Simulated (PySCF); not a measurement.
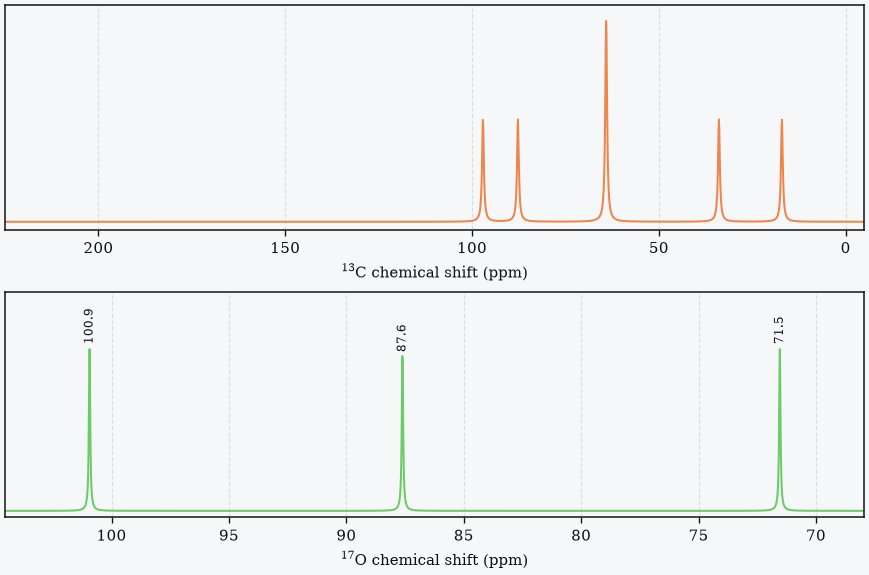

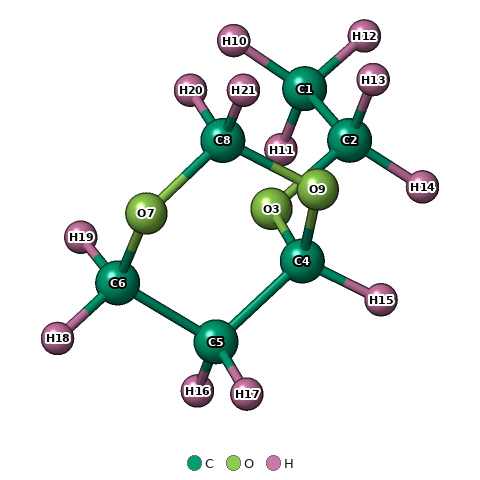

Spectrum and numbered structure of C₆H₁₂O₃, SMILES CCO[C@@H]1CCOCO1. GIAO shifts, PBE0/pcSseg-1 (IEF-PCM dichloromethane), PySCF, at a PBE0-D3(BJ)/def2-SVP geometry (no frequency check), against TMS for ¹³C and H₂O for ¹⁷O computed at the same level (¹⁷O: a single water molecule, while the usual scale starts at liquid water and gives values some tens of ppm lower). fully decoupled, line heights follow the number of nuclei, widths are arbitrary (no quadrupolar broadening); values of one conformer, averaged over methyl-type rotors and exact or near symmetry; other conformers aren't averaged in.

Assign the ¹³C signals to the numbered atoms.

| δ (ppm) | nuclei | atoms |
| --- | --- | --- |
| 97.1 | 1 | C4 |
| 87.7 | 1 | C8 |
| 64.1 | 1 | C2 |
| 64.1 | 1 | C6 |
| 33.9 | 1 | C5 |
| 17.1 | 1 | C1 |

The order of signals that lie close, as those under 2 ppm apart, is within the error of the method.

Assign the ¹⁷O signals to the numbered atoms.

| δ (ppm) | nuclei | atoms |
| --- | --- | --- |
| 100.9 | 1 | O9 |
| 87.6 | 1 | O3 |
| 71.5 | 1 | O7 |

The PBE0/pcSseg-1 NMR shielding run behind this (21 atoms in its input) took 1.8 min on one thread of Intel Xeon at 2.5 GHz, with a peak memory of 1.2 GiB. The host was shared with other jobs.
